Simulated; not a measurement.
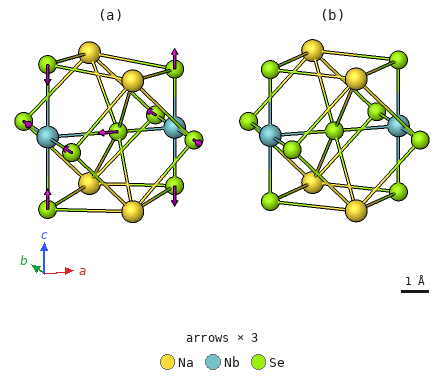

The structure of crystalline NaNbSe3 (built on the CsInF3-225 type type) before (left) and after (right) a relaxation, at one scale. The purple arrows give the displacements (the part carried along by the change of the cell is left out), magnified 3 times.

The picture is a ball-and-stick view of the atoms within 4.2 Å of the atom that moves most (axes of the conventional cell (4 times the calculation's cell)), seen slightly off an axis. Lengths and directions refer to the drawn axes.

These are results of DFT, PBEsol, plane waves, PAW, not measurements.

The input:
```yaml
crystal:
  lattice:
    - [0.0, 4.98976732, 4.98976732]
    - [4.98976732, 0.0, 4.98976732]
    - [4.98976732, 4.98976732, 0.0]
  atoms:
    - { symbol: Na, position: [0.25, 0.25, 0.25] }
    - { symbol: Na, position: [0.75, 0.75, 0.75] }
    - { symbol: Nb, position: [0.5, 0.5, 0.5] }
    - { symbol: Nb, position: [0.0, 0.0, 0.0] }
    - { symbol: Se, position: [0.22295747, 0.22295747, 0.77704253] }
    - { symbol: Se, position: [0.22295747, 0.77704253, 0.77704253] }
    - { symbol: Se, position: [0.77704253, 0.77704253, 0.22295747] }
    - { symbol: Se, position: [0.22295747, 0.77704253, 0.22295747] }
    - { symbol: Se, position: [0.77704253, 0.22295747, 0.77704253] }
    - { symbol: Se, position: [0.77704253, 0.22295747, 0.22295747] }
kpoints:
  mp_grid: { grid: [4, 4, 4] }
hamiltonian:
  xc: pbesol
scf:
  occupations: { method: fermi_dirac, width: 0.03 }
relax:
  f_tol: 0.01
  cell: {}
  max_steps: 120
```

Command:
```bash
dft run input.yaml --threads 4 --pin off --max-ram 4608MiB --backend cpu --events-out ev --progress --plain --runs-dir out
```

Summarise the run.

The largest moves relative to the cell, 0.27 Å, are those of Se5, Se6, Se7, Se8, Se9 and Se10. Se6 goes along −a. Na and Nb stay in place. The volume changes by +2.6 %, with a = b = c 9.980 → 10.066 Å (+0.9 %). Among the contacts that change: Se5–Se6 3.147 → 3.559 Å, Nb4–Se5 2.225 → 2.516 Å, Nb3–Se5 2.765 → 2.517 Å, Na1–Se5 3.539 → 3.559 Å. The space group (tolerance 0.01 Å) goes from Fm-3m (No. 225) to Pm-3m (No. 221). Over 4 accepted moves (5 points after the start) the energy falls by 6.175 eV per cell of the calculation. Largest force component: 8 eV/Å at the start, 0.0057 eV/Å at the end. Pressure: 11.99 GPa at the start and 0.02 GPa at the end. The SCF was repeated once at an unchanged geometry on a basis and grid sized afresh for the cell, which shifted the energy by 0.5 meV per cell of the calculation at most. Cost: 17 s on 4 threads of Arm Neoverse V1 (shared host), peak memory 0.83 GiB.
